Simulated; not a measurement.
# Atomic calculation for Ac

- system: a free Ac atom in the configuration [Rn] 6d1 7s2 (open shells shared over both j by 2j + 1).
- method: Dirac Kohn-Sham, Slater X-alpha with alpha = 0.612, spin-unpolarised, spherical densities, point nucleus (the in-house radial solver)

### Results in brief

```tsv
quantity	value
outcome	converged
total energy	−25728.4630 hartree
kinetic energy	31031.7984 hartree
electron–nucleus energy	−66031.7534 hartree
Hartree energy	9663.6720 hartree
exchange–correlation energy	−392.179954 hartree
radius at density 0.001 e/bohr³	5.62 bohr
SCF iterations	13
hardware	1 CPU thread, shared host
```

### Input
```
Z 89
configuration [Rn] 6d1 7s2
relativity Dirac
functional xalpha 0.612
spin unpolarised
j_filling average
nucleus point
c 137.035999084
```

Energies in input and log are in hartree, lengths in bohr.

### Output
```
1s1/2   1   2.0000       -3922.05087450
2s1/2   1   2.0000        -722.75934140
2p1/2   1   2.0000        -696.07341697
2p3/2   1   4.0000        -576.92640391
3s1/2   1   2.0000        -179.95490332
3p1/2   1   2.0000        -167.86761434
3p3/2   1   4.0000        -140.68276770
3d3/2   1   4.0000        -121.31528633
3d5/2   1   6.0000        -115.70987203
4s1/2   1   2.0000         -44.52648117
4p1/2   1   2.0000         -39.15534916
4p3/2   1   4.0000         -32.18846257
4d3/2   1   4.0000         -23.56938704
4d5/2   1   6.0000         -22.28020719
4f5/2   1   6.0000         -10.98068458
4f7/2   1   8.0000         -10.65689379
5s1/2   1   2.0000          -9.47869669
5p1/2   1   2.0000          -7.45794222
5p3/2   1   4.0000          -5.88867509
5d3/2   1   4.0000          -2.95602840
5d5/2   1   6.0000          -2.73061283
6s1/2   1   2.0000          -1.41812173
6p1/2   1   2.0000          -0.86148774
6p3/2   1   4.0000          -0.61728580
6d3/2   1   0.4000          -0.05138171
6d5/2   1   0.6000          -0.03917638
7s1/2   1   2.0000          -0.11226237
Etot -25728.46298631186
Ekin 31031.79840978828
Encl -66031.75344012465
Eh 9663.671997761603
Exc -392.1799537370893
err 1.0048592614783607e-08
it 13
```

### Orbitals

| orbital | occupation | energy (eV) | ⟨r⟩ (bohr) | outer maximum (bohr) |
| --- | --- | --- | --- | --- |
| 1s | 2 | −106724.4 | 0.01433 | 0.00861 |
| 2s | 2 | −19667.3 | 0.05947 | 0.0511 |
| 2p1/2 | 2 | −18941.1 | 0.04837 | 0.0367 |
| 2p3/2 | 4 | −15699.0 | 0.05819 | 0.0453 |
| 3s | 2 | −4896.8 | 0.1548 | 0.144 |
| 3p1/2 | 2 | −4567.9 | 0.1457 | 0.134 |
| 3p3/2 | 4 | −3828.2 | 0.1634 | 0.151 |
| 3d3/2 | 4 | −3301.2 | 0.1412 | 0.116 |
| 3d5/2 | 6 | −3148.6 | 0.1465 | 0.121 |
| 4s | 2 | −1211.6 | 0.3381 | 0.321 |
| 4p1/2 | 2 | −1065.5 | 0.3371 | 0.318 |
| 4p3/2 | 4 | −875.893 | 0.3733 | 0.351 |
| 4d3/2 | 4 | −641.356 | 0.3718 | 0.340 |
| 4d5/2 | 6 | −606.275 | 0.3829 | 0.350 |
| 4f5/2 | 6 | −298.800 | 0.3773 | 0.300 |
| 4f7/2 | 8 | −289.989 | 0.3829 | 0.304 |
| 5s | 2 | −257.928 | 0.7158 | 0.676 |
| 5p1/2 | 2 | −202.941 | 0.7493 | 0.698 |
| 5p3/2 | 4 | −160.239 | 0.8306 | 0.772 |
| 5d3/2 | 4 | −80.438 | 0.9497 | 0.847 |
| 5d5/2 | 6 | −74.304 | 0.9799 | 0.872 |
| 6s | 2 | −38.589 | 1.610 | 1.47 |
| 6p1/2 | 2 | −23.442 | 1.821 | 1.62 |
| 6p3/2 | 4 | −16.797 | 2.071 | 1.82 |
| 7s | 2 | −3.055 | 4.484 | 3.80 |
| 6d3/2 | 0.4 | −1.398 | 3.678 | 2.67 |
| 6d5/2 | 0.6 | −1.066 | 3.957 | 2.82 |

### Slater integrals of the outer shells (hartree)

| integral | value |
| --- | --- |
| F0(6d5/2,6d5/2) | 0.2318 |
| F2(6d5/2,6d5/2) | 0.1152 |
| F4(6d5/2,6d5/2) | 0.0742 |
| F0(6d5/2,6d3/2) | 0.2399 |
| F2(6d5/2,6d3/2) | 0.1194 |
| F4(6d5/2,6d3/2) | 0.0770 |
| G0(6d5/2,6d3/2) | 0.2386 |
| G2(6d5/2,6d3/2) | 0.1191 |

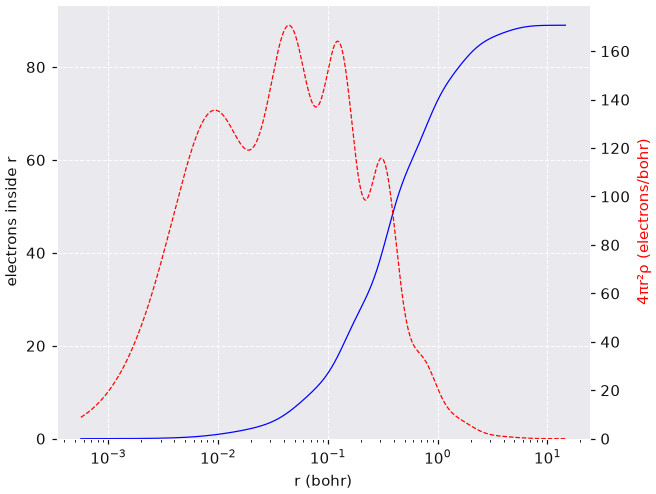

The number of electrons inside radius r (solid) and the radial density 4πr²ρ (dashed). The count levels off at 89 electrons. Half of them lie within 0.351 bohr, 90 % within 1.57 bohr and 99 % within 4.96 bohr. The radial density has minima at 0.0189, 0.0779 and 0.220 bohr, where the count stands at 2.1, 10.9 and 30.2; these part the shells that the density resolves.

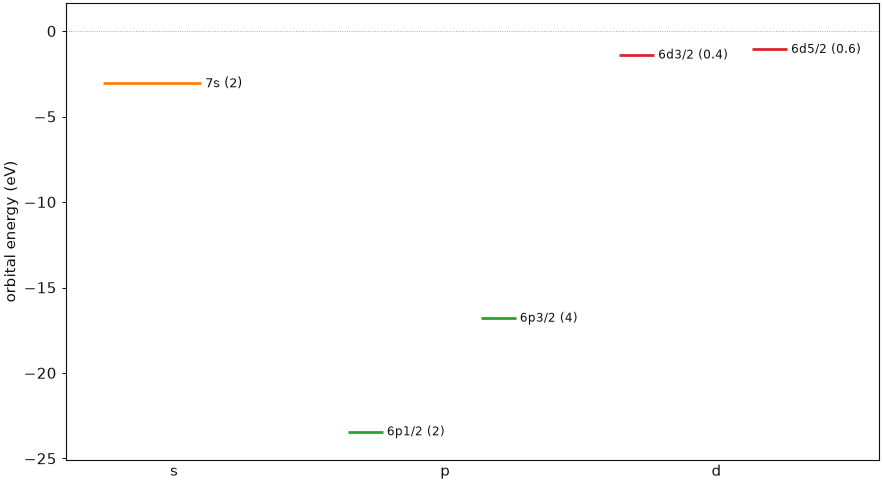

The outer levels are drawn by angular momentum (occupations in brackets, the lower j at the left of each column). The highest occupied level is 6d5/2 at −1.07 eV. From the top down the occupied levels run 6d5/2 (−1.07 eV), 6d3/2 (−1.40 eV), 7s (−3.05 eV), 6p3/2 (−16.8 eV), 6p1/2 (−23.4 eV). Spin-orbit splittings: 6d 0.332 eV, 6p 6.65 eV.

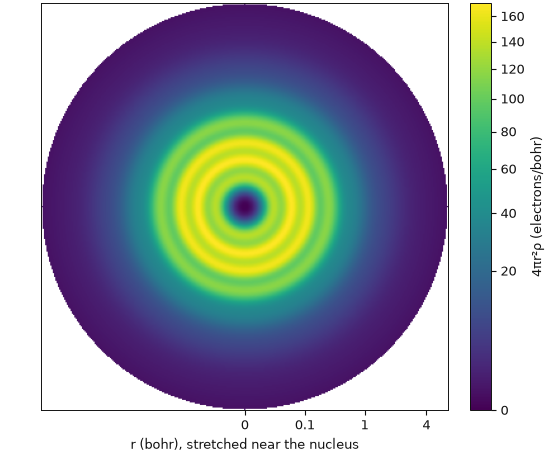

The radial density 4πr²ρ as a disc about the nucleus, with the radius drawn as r to the power 0.3. There are 4 maxima, at r = 0.00935, 0.0441, 0.123 and 0.308 bohr, parted by minima at 0.0189, 0.0779 and 0.220 bohr, inside which lie 2.1, 10.9 and 30.2 electrons. The configuration has 7 principal shells, so not every shell has a maximum of its own.

Timing: the run behind this took 0.18 s (wall time) on one thread (processor not recorded).
